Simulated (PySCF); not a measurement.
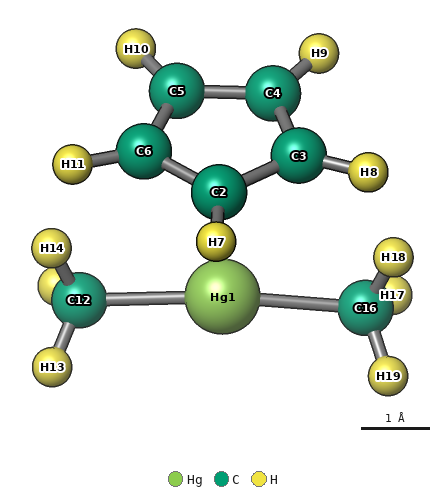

Fig. 1: The structure as given in the input (ball-and-stick view, seen at a tilt; atoms are numbered from 1 in the order of the input). Sticks mark near contacts.

# C7H11Hg: one change and its effect

System: C7H11Hg, charge −1.
Method of run A: RKS revPBE, Hg def2-SVP with ECP60, C def2-SVP, H def2-SVP; non-relativistic Hamiltonian with a scalar-relativistic core potential; density fitting (PySCF 2.14.0).

Text and figures count atoms from 1; the logs count them from 0 in places.

Input, run A:
```python
mol = gto.M(atom='''
Hg     0.00000     0.00565    -1.55995
C      0.00000     1.20396     1.63409
C     -1.14375     0.37212     1.64803
C     -0.70825    -0.97013     1.64150
C      0.70825    -0.97013     1.64150
C      1.14375     0.37212     1.64803
H      0.00000     2.29791     1.65297
H     -2.18372     0.71141     1.66049
H     -1.35130    -1.85521     1.65190
H      1.35130    -1.85521     1.65190
H      2.18372     0.71141     1.66049
C      2.11297    -0.00166    -1.71713
H      2.47952     0.89343    -2.24740
H      2.52388    -0.01236    -0.69858
H      2.46957    -0.89137    -2.26319
C     -2.11297    -0.00166    -1.71713
H     -2.46957    -0.89137    -2.26319
H     -2.52388    -0.01236    -0.69858
H     -2.47952     0.89343    -2.24740''',
    basis={'Hg': 'def2-SVP', 'C': 'def2-SVP', 'H': 'def2-SVP'},
    ecp={'Hg': 'def2-SVP'},
    charge=-1, spin=0)
mf = dft.RKS(mol, xc='PBE_R,PBE')
mf.grids.atom_grid = (75, 302)  # f atoms: at least (60, 302), unpruned
mf = mf.density_fit()  # Hg def2-universal-JKFIT, C def2-universal-JKFIT, H def2-universal-JKFIT
mf.conv_tol = 1e-08; mf.max_cycle = 55
mf.kernel(dm0)
```

The script is an equivalent of the set-up of the self-consistent field. The run itself was carried out by a driver, which started from the orbitals of the step before it where there was one and computed the further properties.

Launched with:
```bash
OMP_NUM_THREADS=4 python <driver script>
```

Hardware: 4 threads of Intel Xeon @ 2.50GHz (Skylake/Cascade Lake), 189 GiB of memory available, shared host.

Output (run A):
```
init E= -426.614870391755
  HOMO = 0.0257197443994377  LUMO = 0.141537796440249  gap/eV = 3.15157
cycle= 1 E= -426.618996599424  delta_E= -0.00413  |g|= 0.0146  |ddm|= 0.587
  HOMO = 0.0251026686618835  LUMO = 0.141019420014004  gap/eV = 3.15426
cycle= 2 E= -426.618974661506  delta_E= 2.19e-05  |g|= 0.0188  |ddm|= 0.0536
  HOMO = 0.0250662956558909  LUMO = 0.141418471031871  gap/eV = 3.16610
cycle= 3 E= -426.619052301959  delta_E= -7.76e-05  |g|= 0.00242  |ddm|= 0.027
  HOMO = 0.0250773471964504  LUMO = 0.141299195299446  gap/eV = 3.16256
cycle= 4 E= -426.619053587662  delta_E= -1.29e-06  |g|= 0.0007  |ddm|= 0.00538
  HOMO = 0.0250768450797526  LUMO = 0.141300137132701  gap/eV = 3.16260
cycle= 5 E= -426.619053701198  delta_E= -1.14e-07  |g|= 0.000245  |ddm|= 0.00131
  HOMO = 0.0250892389630153  LUMO = 0.141309448415333  gap/eV = 3.16251
cycle= 6 E= -426.619053716458  delta_E= -1.53e-08  |g|= 7.91e-05  |ddm|= 0.000389
  HOMO = 0.02508977974364  LUMO = 0.141308126812234  gap/eV = 3.16246
cycle= 7 E= -426.619053717714  delta_E= -1.26e-09  |g|= 4.33e-05  |ddm|= 0.000165
  HOMO = 0.0250874352685958  LUMO = 0.141306679329819  gap/eV = 3.16249
Extra cycle  E= -426.619053715111  delta_E= 2.6e-09  |g|= 0.000104  |ddm|= 0.000201
converged SCF energy = -426.619053715111
```

For run B the input was changed thus:
```diff
-mf = dft.RKS(mol, xc='PBE_R,PBE')
+mf = dft.RKS(mol, xc='TPSSH')
```

What does this change do to the results?

The total energies belong to different methods, so their difference says nothing on which is more stable or more accurate. The largest force goes from 0.483 to 0.241 eV/Å. The HOMO goes from 0.68 to 0.23 eV. The LUMO goes from 3.85 to 4.17 eV. The functional changes from PBE_R,PBE to TPSSH. Exact exchange removes part of the self-interaction error of semilocal functionals, which pushes filled and empty levels apart. On the same kind of shared host run B took about 1.4 times as long.

Output (run B):
```
init E= -426.601533048724
  HOMO = 0.00879267510195821  LUMO = 0.153985829398368  gap/eV = 3.95091
cycle= 1 E= -426.603318227823  delta_E= -0.00179  |g|= 0.0256  |ddm|= 0.17
  HOMO = 0.00743537275147934  LUMO = 0.151520887679775  gap/eV = 3.92077
cycle= 2 E= -426.603248871837  delta_E= 6.94e-05  |g|= 0.0311  |ddm|= 0.0835
  HOMO = 0.00855130720490992  LUMO = 0.153293755448287  gap/eV = 3.93864
cycle= 3 E= -426.603466019647  delta_E= -0.000217  |g|= 0.00201  |ddm|= 0.0435
  HOMO = 0.00844393361264302  LUMO = 0.15321974547816  gap/eV = 3.93955
cycle= 4 E= -426.603466696426  delta_E= -6.77e-07  |g|= 0.000984  |ddm|= 0.00402
  HOMO = 0.00847943624953817  LUMO = 0.153215265997968  gap/eV = 3.93846
cycle= 5 E= -426.603466913444  delta_E= -2.17e-07  |g|= 0.00014  |ddm|= 0.00126
  HOMO = 0.00847065864346931  LUMO = 0.153221750566912  gap/eV = 3.93888
cycle= 6 E= -426.603466917708  delta_E= -4.26e-09  |g|= 4.58e-05  |ddm|= 0.000282
  HOMO = 0.00847826595846553  LUMO = 0.153215388792398  gap/eV = 3.93850
Extra cycle  E= -426.603466917279  delta_E= 4.29e-10  |g|= 6.05e-05  |ddm|= 0.00017
converged SCF energy = -426.603466917279
```

The two runs side by side:

| quantity | run A | run B |
| --- | --- | --- |
| outcome | converged | converged |
| total energy (hartree) | −426.619054 | −426.603467 |
| HOMO (eV) | 0.68 | 0.23 |
| LUMO (eV) | 3.85 | 4.17 |
| largest force (eV/Å) | 0.483 | 0.241 |
| basis functions | 185 | 185 |
| wall time (shared host) | 46 s | 65 s |

For both runs: The highest filled orbital lies above zero: either the extra electron isn't bound at this level, or the self-interaction error of the functional lifts the level.
